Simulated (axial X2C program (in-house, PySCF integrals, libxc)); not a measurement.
# AcCl: relativistic diatomic calculation

AcCl. The reference is closed-shell AcCl; the roots are vertical excitation energies. The distance is the PBE0 minimum at charge 0. Computed at this level: EOM-EE-CCSD, two-component X2C with atomic mean-field Coulomb and Gaunt terms, Ac dyall-cv3z, Cl dyall-av3z (cores contracted) (axial X2C program (in-house, PySCF integrals, libxc)).

Input:
```
{"zs": [89, 17], "q": 0, "bas": ["dyall-cv3z", "dyall-av3z"], "r0": 2.85, "eom": "ee", "thr": -2.0, "nmax": 88}
```

The line is the task of a batch: nuclear charges, charge, bases, a first guess of the distance and further settings. This report covers the levels named above. The log is that of the reference distance 2.613 Å.

Launched within a batch (the task file carries these settings):
```bash
python <driver script> task.json out
```

Log:
```
two-component X2C + atomic mean field  HF
basis functions 264  fitting functions 1249  grid points 5083
iter        total energy     max residual
   1     -26186.201748365     1.33e+00
   2     -26186.238800801     1.03e-02
   3     -26186.239589891     2.85e-02
   4     -26186.239713008     4.04e-03
   5     -26186.239738754     4.14e-03
   6     -26186.239747685     2.49e-03
   7     -26186.239751199     1.59e-04
   8     -26186.239752241     5.33e-04
   9     -26186.239752566     2.51e-04
  10     -26186.239752654     2.30e-05
  11     -26186.239752673     5.05e-05
  12     -26186.239752676     2.05e-05
  13     -26186.239752677     1.64e-06
converged
one-electron -36187.11364594  Coulomb 10199.43709877  exact exchange -477.79517044  xc functional 0.00000000  nuclear repulsion 306.40838887  atomic mean-field constant -27.17642394
correlated 18  virtual 334  natural virtual 84  E(MP2) -0.419525151  MP2 remainder -0.113570136
iter   CCSD correlation   residual
   1     -0.316136698   1.26e-01
   2     -0.322598287   5.58e-02
   3     -0.323961003   2.68e-02
   4     -0.323907319   1.15e-02
   5     -0.323914802   5.58e-03
   6     -0.323931403   2.58e-03
   7     -0.323942006   1.30e-03
   8     -0.323955373   7.06e-04
   9     -0.323951642   4.10e-04
  10     -0.323952215   2.30e-04
  11     -0.323950191   1.23e-04
  12     -0.323950165   6.26e-05
  13     -0.323950055   3.13e-05
  14     -0.323950118   1.54e-05
  15     -0.323950149   7.68e-06
  16     -0.323950134   4.16e-06
(T) -0.009903522488523808  T1 0.0234  D1 0.0575  max T2 0.090
EOM-EE-CCSD roots
2*Omega      energy/Eh   energy/eV  one-particle weight
    0       0.04471369      1.2167      0.977
    0       0.04722251      1.2850      0.974
    0       0.07012670      1.9082      0.977
    0       0.08644091      2.3522      0.877
    0       0.09702217      2.6401      0.967
    2       0.03390044      0.9225      0.973
    2       0.05058258      1.3764      0.969
    2       0.06901778      1.8781      0.974
    2       0.08052249      2.1911      0.881
    4       0.03682900      1.0022      0.971
    4       0.06090260      1.6572      0.956
    4       0.06656884      1.8114      0.915
    6       0.04159220      1.1318      0.973
```

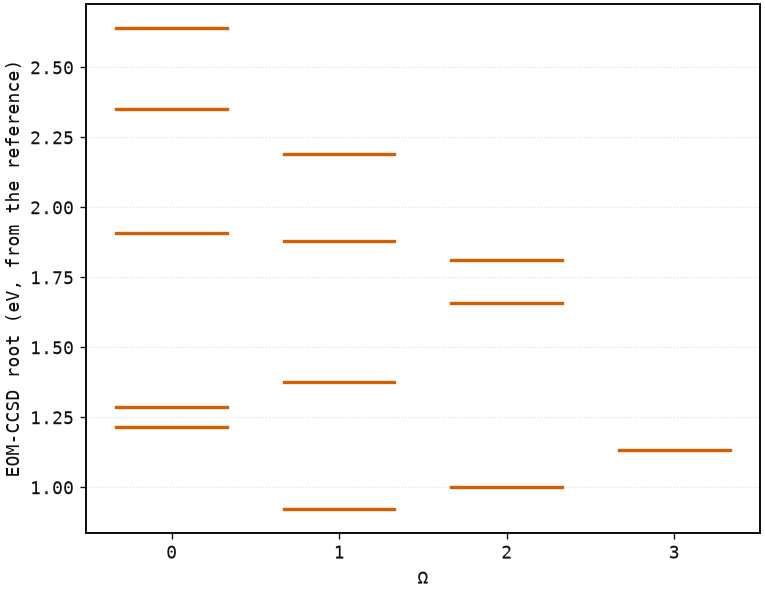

**Figure 1.** EOM-CCSD roots by Ω at 2.61 Å. The lowest has Ω = 1 and lies at 0.922 eV, with one-particle weight 0.97.

Summary:

- outcome: converged
- HF energy of the reference AcCl: −26186.23975 hartree
- MP2 energy of the reference AcCl: −26186.65928 hartree
- CCSD energy of the reference AcCl (with the MP2 share of the virtual spinors left out of the coupled-cluster step): −26186.67727 hartree
- CCSD(T) energy of the reference AcCl: −26186.68718 hartree
- T1 diagnostic (spinor form; for a closed shell √2 times the usual value): 0.023
- hardware: 1 thread of Arm Neoverse V2, 24 GiB of memory available, shared host
- wall time: 61 s
- peak memory: 1.1 GiB
